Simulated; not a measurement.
# CrH (sextet): the potential curve near its minimum, part 2 of 2

The task, for CrH (sextet): the potential curve near its minimum. Spin multiplicity 6.

Gaussian bases. The steps go on from the part before.

## 23. Bond length 1.5317 Å, r2SCAN-D4/def2-QZVPP

input.yaml reads:

```yaml
crystal:
  periodic: [false, false, false]
  atoms:
    - { symbol: Cr, position_ang: [0.0, 0.0, 0.0] }
    - { symbol: H, position_ang: [0.0, 0.0, 1.5317] }
magnetization:
  spin_polarized: true
  initial_magnetization: 5
basis:
  gaussian: { orbitals: def2-QZVPP.json }
hamiltonian:
  xc: r2scan
  dispersion: d4
```

Started as:

```console
$ dft run input.yaml --threads 2 --pin off --max-ram 5120MiB --backend cpu --events-out ev --progress --plain --runs-dir out
```

Standard output, shortened:

```text
Warning: RAYON_NUM_THREADS=2 ignored (pool sized by the plan → 2); use --threads N
[...]
Functional definition: r2SCAN
[...]
590 factors; their error is unknown
[...]
mean field -28436.30869846 eV, -1045.0150698460 hartree, gradient 7.5e-6 eV, S^2 8.806688; 0 other end points of the search recorded, 0 dependent functions left out
reference -28436.30872074 eV, -1045.0150706650 hartree; 15, 10 occupied and 108, 113 virtual orbitals, 590 factors
Total energy: -28436.31191387 eV, -1045.0151880101 hartree
```

Run time: 4.1 s. Hardware: 2 threads of Intel Xeon at 2.50GHz (Skylake/Cascade Lake), shared host; peak memory 0.22 GiB.

## 24. Bond length 1.59 Å, r2SCAN-D4/def2-QZVPP

Edit input.yaml of step 23 so:

```diff
@@ -4,3 +4,3 @@
     - { symbol: Cr, position_ang: [0.0, 0.0, 0.0] }
-    - { symbol: H, position_ang: [0.0, 0.0, 1.5317] }
+    - { symbol: H, position_ang: [0.0, 0.0, 1.59] }
 magnetization:
```

Started as:

```console
$ dft run input.yaml --threads 2 --pin off --max-ram 5120MiB --backend cpu --events-out ev --progress --plain --runs-dir out
```

Standard output, shortened:

```text
Warning: RAYON_NUM_THREADS=2 ignored (pool sized by the plan → 2); use --threads N
[...]
[... 1 set-up line as earlier in the session ...]
[...]
590 factors; their error is unknown
[...]
mean field -28436.37625355 eV, -1045.0175524497 hartree, gradient 1.2e-5 eV, S^2 8.813945; 0 other end points of the search recorded, 0 dependent functions left out
reference -28436.37627592 eV, -1045.0175532720 hartree; 15, 10 occupied and 108, 113 virtual orbitals, 590 factors
Total energy: -28436.37957272 eV, -1045.0176744269 hartree
```

Run time: 4.5 s. Hardware: 2 threads of Intel Xeon at 2.50GHz (Skylake/Cascade Lake), shared host; peak memory 0.22 GiB.

## 25. Bond length 1.6316 Å, r2SCAN-D4/def2-QZVPP

Edit input.yaml of step 24 so:

```diff
@@ -4,3 +4,3 @@
     - { symbol: Cr, position_ang: [0.0, 0.0, 0.0] }
-    - { symbol: H, position_ang: [0.0, 0.0, 1.59] }
+    - { symbol: H, position_ang: [0.0, 0.0, 1.6316] }
 magnetization:
```

Started as:

```console
$ dft run input.yaml --threads 2 --pin off --max-ram 5120MiB --backend cpu --events-out ev --progress --plain --runs-dir out
```

Standard output, shortened:

```text
Warning: RAYON_NUM_THREADS=2 ignored (pool sized by the plan → 2); use --threads N
[...]
[... 1 set-up line as earlier in the session ...]
[...]
590 factors; their error is unknown
[...]
mean field -28436.39725822 eV, -1045.0183243571 hartree, gradient 2.3e-5 eV, S^2 8.819635; 0 other end points of the search recorded, 0 dependent functions left out
reference -28436.39728066 eV, -1045.0183251818 hartree; 15, 10 occupied and 108, 113 virtual orbitals, 590 factors
Total energy: -28436.40073340 eV, -1045.0184520677 hartree
```

Run time: 4.6 s. Hardware: 2 threads of Intel Xeon at 2.50GHz (Skylake/Cascade Lake), shared host; peak memory 0.22 GiB.

## 26. Bond length 1.6649 Å, r2SCAN-D4/def2-QZVPP

Edit input.yaml of step 25 so:

```diff
@@ -4,3 +4,3 @@
     - { symbol: Cr, position_ang: [0.0, 0.0, 0.0] }
-    - { symbol: H, position_ang: [0.0, 0.0, 1.6316] }
+    - { symbol: H, position_ang: [0.0, 0.0, 1.6649] }
 magnetization:
```

Started as:

```console
$ dft run input.yaml --threads 2 --pin off --max-ram 5120MiB --backend cpu --events-out ev --progress --plain --runs-dir out
```

Standard output, shortened:

```text
Warning: RAYON_NUM_THREADS=2 ignored (pool sized by the plan → 2); use --threads N
[...]
[... 1 set-up line as earlier in the session ...]
[...]
590 factors; their error is unknown
[...]
mean field -28436.40043358 eV, -1045.0184410495 hartree, gradient 3.5e-5 eV, S^2 8.824551; 0 other end points of the search recorded, 0 dependent functions left out
reference -28436.40045607 eV, -1045.0184418762 hartree; 15, 10 occupied and 108, 113 virtual orbitals, 590 factors
Total energy: -28436.40409911 eV, -1045.0185757554 hartree
```

Wall time 4.6 s (2 threads of Intel Xeon at 2.50GHz (Skylake/Cascade Lake), shared host); peak memory 0.22 GiB.

## 27. Bond length 1.7066 Å, r2SCAN-D4/def2-QZVPP

Edit input.yaml of step 26 so:

```diff
@@ -4,3 +4,3 @@
     - { symbol: Cr, position_ang: [0.0, 0.0, 0.0] }
-    - { symbol: H, position_ang: [0.0, 0.0, 1.6649] }
+    - { symbol: H, position_ang: [0.0, 0.0, 1.7066] }
 magnetization:
```

Started as:

```console
$ dft run input.yaml --threads 2 --pin off --max-ram 5120MiB --backend cpu --events-out ev --progress --plain --runs-dir out
```

Standard output, shortened:

```text
Warning: RAYON_NUM_THREADS=2 ignored (pool sized by the plan → 2); use --threads N
[...]
[... 1 set-up line as earlier in the session ...]
[...]
590 factors; their error is unknown
[...]
mean field -28436.38984737 eV, -1045.0180520136 hartree, gradient 5.8e-5 eV, S^2 8.831218; 0 other end points of the search recorded, 0 dependent functions left out
reference -28436.38986993 eV, -1045.0180528426 hartree; 15, 10 occupied and 108, 113 virtual orbitals, 590 factors
Total energy: -28436.39380936 eV, -1045.0181976139 hartree
```

It took 4.8 s on 2 threads of Intel Xeon at 2.50GHz (Skylake/Cascade Lake), shared host; peak memory 0.22 GiB.

## 28. Bond length 1.7565 Å, r2SCAN-D4/def2-QZVPP

Edit input.yaml of step 27 so:

```diff
@@ -4,3 +4,3 @@
     - { symbol: Cr, position_ang: [0.0, 0.0, 0.0] }
-    - { symbol: H, position_ang: [0.0, 0.0, 1.7066] }
+    - { symbol: H, position_ang: [0.0, 0.0, 1.7565] }
 magnetization:
```

Started as:

```console
$ dft run input.yaml --threads 2 --pin off --max-ram 5120MiB --backend cpu --events-out ev --progress --plain --runs-dir out
```

Standard output, shortened:

```text
Warning: RAYON_NUM_THREADS=2 ignored (pool sized by the plan → 2); use --threads N
[...]
[... 1 set-up line as earlier in the session ...]
[...]
590 factors; their error is unknown
[...]
mean field -28436.35935693 eV, -1045.0169315104 hartree, gradient 1.4e-5 eV, S^2 8.840054; 0 other end points of the search recorded, 0 dependent functions left out
reference -28436.35937956 eV, -1045.0169323422 hartree; 15, 10 occupied and 108, 113 virtual orbitals, 590 factors
Total energy: -28436.36365904 eV, -1045.0170896103 hartree
```

Run time: 4.7 s. Hardware: 2 threads of Intel Xeon at 2.50GHz (Skylake/Cascade Lake), shared host; peak memory 0.22 GiB.

## 29. Bond length 1.8148 Å, r2SCAN-D4/def2-QZVPP

Edit input.yaml of step 28 so:

```diff
@@ -4,3 +4,3 @@
     - { symbol: Cr, position_ang: [0.0, 0.0, 0.0] }
-    - { symbol: H, position_ang: [0.0, 0.0, 1.7565] }
+    - { symbol: H, position_ang: [0.0, 0.0, 1.8148] }
 magnetization:
```

Started as:

```console
$ dft run input.yaml --threads 2 --pin off --max-ram 5120MiB --backend cpu --events-out ev --progress --plain --runs-dir out
```

Standard output, shortened:

```text
Warning: RAYON_NUM_THREADS=2 ignored (pool sized by the plan → 2); use --threads N
[...]
[... 1 set-up line as earlier in the session ...]
[...]
590 factors; their error is unknown
[...]
mean field -28436.30403875 eV, -1045.0148986048 hartree, gradient 1.9e-5 eV, S^2 8.851758; 0 other end points of the search recorded, 0 dependent functions left out
reference -28436.30406146 eV, -1045.0148994393 hartree; 15, 10 occupied and 108, 113 virtual orbitals, 590 factors
Total energy: -28436.30878224 eV, -1045.0150729248 hartree
```

Wall time 4.9 s (2 threads of Intel Xeon at 2.50GHz (Skylake/Cascade Lake), shared host); peak memory 0.22 GiB.

## 30. Bond length 1.898 Å, r2SCAN-D4/def2-QZVPP

Edit input.yaml of step 29 so:

```diff
@@ -4,3 +4,3 @@
     - { symbol: Cr, position_ang: [0.0, 0.0, 0.0] }
-    - { symbol: H, position_ang: [0.0, 0.0, 1.8148] }
+    - { symbol: H, position_ang: [0.0, 0.0, 1.898] }
 magnetization:
```

Started as:

```console
$ dft run input.yaml --threads 2 --pin off --max-ram 5120MiB --backend cpu --events-out ev --progress --plain --runs-dir out
```

Standard output, shortened:

```text
Warning: RAYON_NUM_THREADS=2 ignored (pool sized by the plan → 2); use --threads N
[...]
[... 1 set-up line as earlier in the session ...]
[...]
590 factors; their error is unknown
[...]
mean field -28436.19798487 eV, -1045.0110011965 hartree, gradient 1.7e-5 eV, S^2 8.871518; 5 other end points of the search recorded, 0 dependent functions left out
reference -28436.19800766 eV, -1045.0110020341 hartree; 15, 10 occupied and 108, 113 virtual orbitals, 590 factors
Total energy: -28436.20409082 eV, -1045.0112255863 hartree
```

Run time: 19 s. Hardware: 2 threads of Intel Xeon at 2.50GHz (Skylake/Cascade Lake), shared host; peak memory 0.27 GiB.

## 31. Bond length 1.4651 Å, B3LYP-D4/def2-QZVPP

input.yaml reads:

```yaml
crystal:
  periodic: [false, false, false]
  atoms:
    - { symbol: Cr, position_ang: [0.0, 0.0, 0.0] }
    - { symbol: H, position_ang: [0.0, 0.0, 1.4651] }
magnetization:
  spin_polarized: true
  initial_magnetization: 5
basis:
  gaussian: { orbitals: def2-QZVPP.json }
hamiltonian:
  xc: { name: B3LYP }
  dispersion: d4
```

Started as:

```console
$ dft run input.yaml --threads 2 --pin off --max-ram 5120MiB --backend cpu --events-out ev --progress --plain --runs-dir out
```

Standard output, shortened:

```text
Warning: RAYON_NUM_THREADS=2 ignored (pool sized by the plan → 2); use --threads N
[...]
Functional definition: B3LYP
[...]
648 factors; their error is unknown
[...]
mean field -28437.41225525 eV, -1045.0556248101 hartree, gradient 8.5e-5 eV, S^2 8.780045; 0 other end points of the search recorded, 0 dependent functions left out
reference -28437.41244153 eV, -1045.0556316558 hartree; 15, 10 occupied and 108, 113 virtual orbitals, 648 factors
Total energy: -28437.43772143 eV, -1045.0565606748 hartree
```

Wall time 3.8 s (2 threads of Intel Xeon at 2.50GHz (Skylake/Cascade Lake), shared host); peak memory 0.2 GiB.

## 32. Bond length 1.5317 Å, B3LYP-D4/def2-QZVPP

Edit input.yaml of step 31 so:

```diff
@@ -4,3 +4,3 @@
     - { symbol: Cr, position_ang: [0.0, 0.0, 0.0] }
-    - { symbol: H, position_ang: [0.0, 0.0, 1.4651] }
+    - { symbol: H, position_ang: [0.0, 0.0, 1.5317] }
 magnetization:
```

Started as:

```console
$ dft run input.yaml --threads 2 --pin off --max-ram 5120MiB --backend cpu --events-out ev --progress --plain --runs-dir out
```

Standard output, shortened:

```text
Warning: RAYON_NUM_THREADS=2 ignored (pool sized by the plan → 2); use --threads N
[...]
[... 1 set-up line as earlier in the session ...]
[...]
648 factors; their error is unknown
[...]
mean field -28437.56166957 eV, -1045.0611156849 hartree, gradient 2.1e-5 eV, S^2 8.782892; 0 other end points of the search recorded, 0 dependent functions left out
reference -28437.56185690 eV, -1045.0611225693 hartree; 15, 10 occupied and 108, 113 virtual orbitals, 648 factors
Total energy: -28437.58736414 eV, -1045.0620599433 hartree
```

Run time: 3.7 s. Hardware: 2 threads of Intel Xeon at 2.50GHz (Skylake/Cascade Lake), shared host; peak memory 0.2 GiB.

## 33. Bond length 1.59 Å, B3LYP-D4/def2-QZVPP

Edit input.yaml of step 32 so:

```diff
@@ -4,3 +4,3 @@
     - { symbol: Cr, position_ang: [0.0, 0.0, 0.0] }
-    - { symbol: H, position_ang: [0.0, 0.0, 1.5317] }
+    - { symbol: H, position_ang: [0.0, 0.0, 1.59] }
 magnetization:
```

Started as:

```console
$ dft run input.yaml --threads 2 --pin off --max-ram 5120MiB --backend cpu --events-out ev --progress --plain --runs-dir out
```

Standard output, shortened:

```text
Warning: RAYON_NUM_THREADS=2 ignored (pool sized by the plan → 2); use --threads N
[...]
[... 1 set-up line as earlier in the session ...]
[...]
648 factors; their error is unknown
[...]
mean field -28437.63241398 eV, -1045.0637154943 hartree, gradient 6.1e-5 eV, S^2 8.785644; 0 other end points of the search recorded, 0 dependent functions left out
reference -28437.63260217 eV, -1045.0637224099 hartree; 15, 10 occupied and 108, 113 virtual orbitals, 648 factors
Total energy: -28437.65892474 eV, -1045.0646897468 hartree
```

It took 3.6 s on 2 threads of Intel Xeon at 2.50GHz (Skylake/Cascade Lake), shared host; peak memory 0.2 GiB.

## 34. Bond length 1.6316 Å, B3LYP-D4/def2-QZVPP

Edit input.yaml of step 33 so:

```diff
@@ -4,3 +4,3 @@
     - { symbol: Cr, position_ang: [0.0, 0.0, 0.0] }
-    - { symbol: H, position_ang: [0.0, 0.0, 1.59] }
+    - { symbol: H, position_ang: [0.0, 0.0, 1.6316] }
 magnetization:
```

Started as:

```console
$ dft run input.yaml --threads 2 --pin off --max-ram 5120MiB --backend cpu --events-out ev --progress --plain --runs-dir out
```

Standard output, shortened:

```text
Warning: RAYON_NUM_THREADS=2 ignored (pool sized by the plan → 2); use --threads N
[...]
[... 1 set-up line as earlier in the session ...]
[...]
648 factors; their error is unknown
[...]
mean field -28437.65527358 eV, -1045.0645555689 hartree, gradient 1.8e-5 eV, S^2 8.787804; 0 other end points of the search recorded, 0 dependent functions left out
reference -28437.65546233 eV, -1045.0645625056 hartree; 15, 10 occupied and 108, 113 virtual orbitals, 648 factors
Total energy: -28437.68301860 eV, -1045.0655751798 hartree
```

Run time: 3.6 s. Hardware: 2 threads of Intel Xeon at 2.50GHz (Skylake/Cascade Lake), shared host; peak memory 0.2 GiB.

## 35. Bond length 1.6649 Å, B3LYP-D4/def2-QZVPP

Edit input.yaml of step 34 so:

```diff
@@ -4,3 +4,3 @@
     - { symbol: Cr, position_ang: [0.0, 0.0, 0.0] }
-    - { symbol: H, position_ang: [0.0, 0.0, 1.6316] }
+    - { symbol: H, position_ang: [0.0, 0.0, 1.6649] }
 magnetization:
```

Started as:

```console
$ dft run input.yaml --threads 2 --pin off --max-ram 5120MiB --backend cpu --events-out ev --progress --plain --runs-dir out
```

Standard output, shortened:

```text
Warning: RAYON_NUM_THREADS=2 ignored (pool sized by the plan → 2); use --threads N
[...]
[... 1 set-up line as earlier in the session ...]
[...]
648 factors; their error is unknown
[...]
mean field -28437.65968619 eV, -1045.0647177296 hartree, gradient 2.5e-5 eV, S^2 8.789680; 0 other end points of the search recorded, 0 dependent functions left out
reference -28437.65987539 eV, -1045.0647246825 hartree; 15, 10 occupied and 108, 113 virtual orbitals, 648 factors
Total energy: -28437.68893943 eV, -1045.0657927662 hartree
```

It took 3.6 s on 2 threads of Intel Xeon at 2.50GHz (Skylake/Cascade Lake), shared host; peak memory 0.2 GiB.

## 36. Bond length 1.7066 Å, B3LYP-D4/def2-QZVPP

Edit input.yaml of step 35 so:

```diff
@@ -4,3 +4,3 @@
     - { symbol: Cr, position_ang: [0.0, 0.0, 0.0] }
-    - { symbol: H, position_ang: [0.0, 0.0, 1.6649] }
+    - { symbol: H, position_ang: [0.0, 0.0, 1.7066] }
 magnetization:
```

Started as:

```console
$ dft run input.yaml --threads 2 --pin off --max-ram 5120MiB --backend cpu --events-out ev --progress --plain --runs-dir out
```

Standard output, shortened:

```text
Warning: RAYON_NUM_THREADS=2 ignored (pool sized by the plan → 2); use --threads N
[...]
[... 1 set-up line as earlier in the session ...]
[...]
648 factors; their error is unknown
[...]
mean field -28437.65034141 eV, -1045.0643743153 hartree, gradient 3.8e-5 eV, S^2 8.792250; 0 other end points of the search recorded, 0 dependent functions left out
reference -28437.65053114 eV, -1045.0643812877 hartree; 15, 10 occupied and 108, 113 virtual orbitals, 648 factors
Total energy: -28437.68194277 eV, -1045.0655356436 hartree
```

Run time: 3.6 s. Hardware: 2 threads of Intel Xeon at 2.50GHz (Skylake/Cascade Lake), shared host; peak memory 0.2 GiB.

## 37. Bond length 1.7565 Å, B3LYP-D4/def2-QZVPP

Edit input.yaml of step 36 so:

```diff
@@ -4,3 +4,3 @@
     - { symbol: Cr, position_ang: [0.0, 0.0, 0.0] }
-    - { symbol: H, position_ang: [0.0, 0.0, 1.7066] }
+    - { symbol: H, position_ang: [0.0, 0.0, 1.7565] }
 magnetization:
```

Started as:

```console
$ dft run input.yaml --threads 2 --pin off --max-ram 5120MiB --backend cpu --events-out ev --progress --plain --runs-dir out
```

Standard output, shortened:

```text
Warning: RAYON_NUM_THREADS=2 ignored (pool sized by the plan → 2); use --threads N
[...]
[... 1 set-up line as earlier in the session ...]
[...]
648 factors; their error is unknown
[...]
mean field -28437.62087609 eV, -1045.0632914847 hartree, gradient 5.3e-5 eV, S^2 8.795712; 1 other end points of the search recorded, 0 dependent functions left out
reference -28437.62106642 eV, -1045.0632984792 hartree; 15, 10 occupied and 108, 113 virtual orbitals, 648 factors
Total energy: -28437.65516379 eV, -1045.0645515342 hartree
```

Run time: 3.9 s. Hardware: 2 threads of Intel Xeon at 2.50GHz (Skylake/Cascade Lake), shared host; peak memory 0.2 GiB.

## 38. Bond length 1.8148 Å, B3LYP-D4/def2-QZVPP

Edit input.yaml of step 37 so:

```diff
@@ -4,3 +4,3 @@
     - { symbol: Cr, position_ang: [0.0, 0.0, 0.0] }
-    - { symbol: H, position_ang: [0.0, 0.0, 1.7565] }
+    - { symbol: H, position_ang: [0.0, 0.0, 1.8148] }
 magnetization:
```

Started as:

```console
$ dft run input.yaml --threads 2 --pin off --max-ram 5120MiB --backend cpu --events-out ev --progress --plain --runs-dir out
```

Standard output, shortened:

```text
Warning: RAYON_NUM_THREADS=2 ignored (pool sized by the plan → 2); use --threads N
[...]
[... 1 set-up line as earlier in the session ...]
[...]
648 factors; their error is unknown
[...]
mean field -28437.56610324 eV, -1045.0612786194 hartree, gradient 1.1e-5 eV, S^2 8.800415; 1 other end points of the search recorded, 0 dependent functions left out
reference -28437.56629422 eV, -1045.0612856379 hartree; 15, 10 occupied and 108, 113 virtual orbitals, 648 factors
Total energy: -28437.60386804 eV, -1045.0626664504 hartree
```

Run time: 4.3 s. Hardware: 2 threads of Intel Xeon at 2.50GHz (Skylake/Cascade Lake), shared host; peak memory 0.2 GiB.

## 39. Bond length 1.898 Å, B3LYP-D4/def2-QZVPP

Edit input.yaml of step 38 so:

```diff
@@ -4,3 +4,3 @@
     - { symbol: Cr, position_ang: [0.0, 0.0, 0.0] }
-    - { symbol: H, position_ang: [0.0, 0.0, 1.8148] }
+    - { symbol: H, position_ang: [0.0, 0.0, 1.898] }
 magnetization:
```

Started as:

```console
$ dft run input.yaml --threads 2 --pin off --max-ram 5120MiB --backend cpu --events-out ev --progress --plain --runs-dir out
```

Standard output, shortened:

```text
Warning: RAYON_NUM_THREADS=2 ignored (pool sized by the plan → 2); use --threads N
[...]
[... 1 set-up line as earlier in the session ...]
[...]
648 factors; their error is unknown
[...]
mean field -28437.45950005 eV, -1045.0573610245 hartree, gradient 1.7e-5 eV, S^2 8.808730; 3 other end points of the search recorded, 0 dependent functions left out
reference -28437.45969190 eV, -1045.0573680747 hartree; 15, 10 occupied and 108, 113 virtual orbitals, 648 factors
Total energy: -28437.50801801 eV, -1045.0591440267 hartree
```

It took 5 s on 2 threads of Intel Xeon at 2.50GHz (Skylake/Cascade Lake), shared host; peak memory 0.2 GiB.

## 40. Geometries side by side

```csv
level,Cr1–H2 (Å),rotational constants (MHz),dipole (D),CPU time
PBE0-D4/def2-TZVPP,1.6649,184410,3.26,17 s
```

Constants are for the commonest isotopes at the equilibrium geometry; times are CPU times of the relaxations.

## 41. The curves

Energy above each level's lowest point, in eV:

| bond length (Å) | PBE0-D4/def2-QZVPP | PBE-D4/def2-QZVPP | r2SCAN-D4/def2-QZVPP | B3LYP-D4/def2-QZVPP |
| --- | --- | --- | --- | --- |
| 1.4651 | 0.2516 | 0.2260 | 0.2371 | 0.2512 |
| 1.5317 | 0.1018 | 0.0862 | 0.0922 | 0.1016 |
| 1.59 | 0.0300 | 0.0219 | 0.0245 | 0.0300 |
| 1.6316 | 0.0058 | 0.0024 | 0.0034 | 0.0059 |
| 1.6649 | 0.0000 | 0.0000 | 0.0000 | 0.0000 |
| 1.7066 | 0.0072 | 0.0110 | 0.0103 | 0.0070 |
| 1.7565 | 0.0340 | 0.0419 | 0.0404 | 0.0338 |
| 1.8148 | 0.0853 | 0.0973 | 0.0953 | 0.0851 |
| 1.898 | 0.1838 | 0.1997 | 0.2000 | 0.1809 |

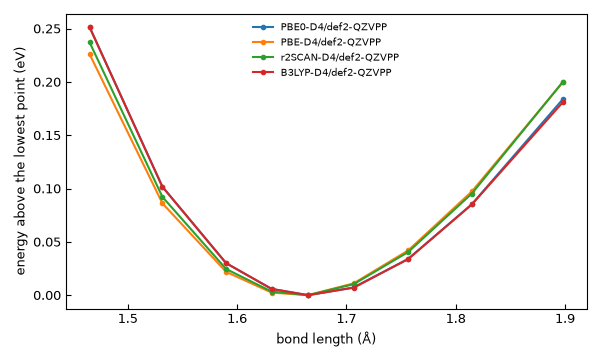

The curves; lines join the points.

From a polynomial through each level's points:

| level | re (Å) | ωe (cm⁻¹) | CPU time of the points |
| --- | --- | --- | --- |
| PBE0-D4/def2-QZVPP | 1.6661 | 1604 | 59 s |
| PBE-D4/def2-QZVPP | 1.6556 | 1614 | 2.8 min |
| r2SCAN-D4/def2-QZVPP | 1.6583 | 1628 | 1.7 min |
| B3LYP-D4/def2-QZVPP | 1.6665 | 1600 | 64 s |

## 42. Results

What follows sums up all 2 parts.

| quantity | value |
| --- | --- |
| Cr1–H2 at PBE0-D4/def2-TZVPP | 1.665 Å |
| re, B3LYP-D4/def2-QZVPP | 1.6665 Å |
| ωe, B3LYP-D4/def2-QZVPP | 1600 cm⁻¹ |

What this shows: The minimum moves by 0.011 Å and the harmonic frequency by 28 cm⁻¹ across the levels. <S²> exceeds the pure value by up to 0.12: some mean fields break spin symmetry, which blurs their results.
